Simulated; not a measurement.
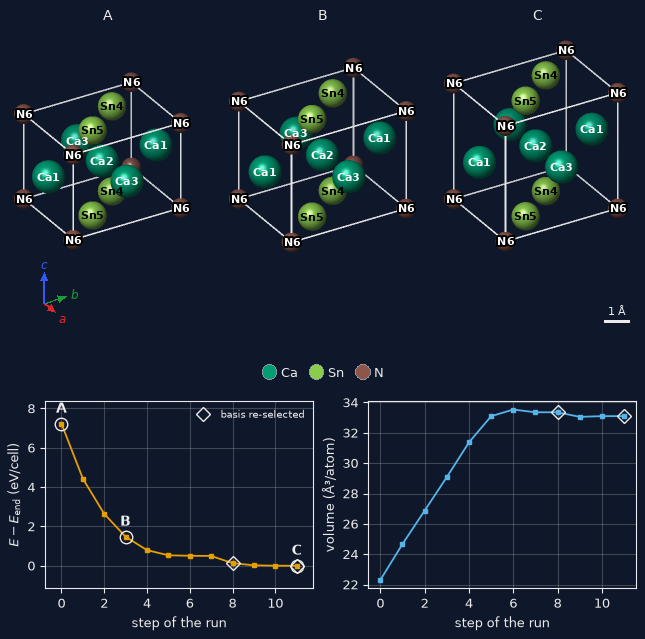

Frames of a relaxation of a crystal of Ca$_{3}$Sn$_{2}$N (a generated structure, set up in P6/mmm) (coarse preliminary run), marked on the history of the run. Style: ball-and-stick. Shown: the cell of the calculation, slightly off an axis.

Theory: DFT PBE, scalar-relativistic, plane waves, PAW. Settings: plane-wave cutoff 420 eV; k-point mesh 3 × 3 × 6; occupations gaussian; smearing width 0.1 eV; no spin polarisation; cell and atoms relaxed; force threshold 0.04 eV/Å; at most 70 steps.

> What happens along the run?

Over 9 accepted moves (11 points after the start) the energy falls by 7.224 eV per cell of the calculation. All forces vanish by symmetry, so only the cell relaxes. Pressure: 35.00 GPa at the start and 0.20 GPa at the end. The SCF was repeated twice at an unchanged geometry on a basis and grid sized afresh for the cell, which shifted the energy by 0.367 eV per cell of the calculation at most. The atoms keep their places relative to the cell (all moves are under 0.005 Å). The drawn cell changes as follows: a = b 6.554 → 6.847 Å (+4.5 %), c 3.598 → 4.891 Å (+36.0 %); the volume changes by +48.4 %. Near-neighbour distances that change, for instance: Ca1–Sn4 2.610 → 3.145 Å, Ca1–Ca2 3.277 → 3.424 Å. The space group stays P6/mmm (No. 191). Cost: 60 s on 1 thread of Arm Neoverse V1 (shared host), peak memory 0.45 GiB. Energy changes below include the shifts from bases selected anew. From step 0 to 3: volume +30.4 %, energy −5.749 eV per cell of the calculation. From step 3 to 11: volume +13.8 %, energy −1.474 eV per cell of the calculation.

```
step  E − E(0), meV/atom  pressure, GPa  volume, Å³/atom                      note
   0                0.00          35.00           22.302                          
   1             -465.92          22.93           24.670                          
   2             -764.42          14.89           26.872                          
   3             -958.21           8.92           29.082                          
   4            -1071.57           4.28           31.371                          
   5            -1115.29           0.99           33.095                          
   6            -1119.54          -0.06           33.536                          
   7            -1120.73          -0.33           33.354                          
   8            -1181.93           1.65           33.354  same geometry, new basis
   9            -1200.17           0.85           33.051                          
  10            -1203.50           0.18           33.099                          
  11            -1203.93           0.20           33.099  same geometry, new basis
```

Limits of the set-up: without a dispersion correction the spacing of layers or molecules that only dispersion holds together is unreliable.
